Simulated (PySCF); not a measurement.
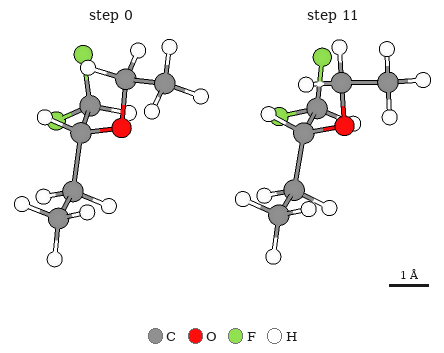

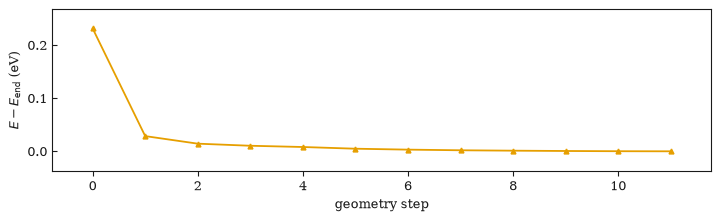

First and last geometry of a relaxation of C6H12F2O, with the history of the run. A ball-and-stick model, seen from a free direction.

The start comes from GFN2-xTB. Its atoms were then displaced at random by about 0.01 Å.

All numbers below come from PySCF, PBE0-D3(BJ)/def2-SVP geometry optimisation, gas phase. 

Question: What do the curves and the structures tell?

Answer: It converged. The energy falls by 0.231 eV in 11 geometry steps. The largest move after the best rigid fit is that of an H atom, 0.62 Å. By element the largest moves are H 0.62 Å, F 0.45 Å, C 0.24 Å, O 0.08 Å. Some distances before and after: C–C 1.566 → 1.520 Å, C–O 1.361 → 1.400 Å, C–C 1.544 → 1.508 Å, C–H 1.064 → 1.099 Å. Among the angles between lasting bonds that change: C–C–H 107.0° → 110.5°, H–C–H 111.6° → 108.5°, O–C–C 112.1° → 109.1°. Cost: 5.6 min on 1 thread of Arm Neoverse N1, on a shared host.
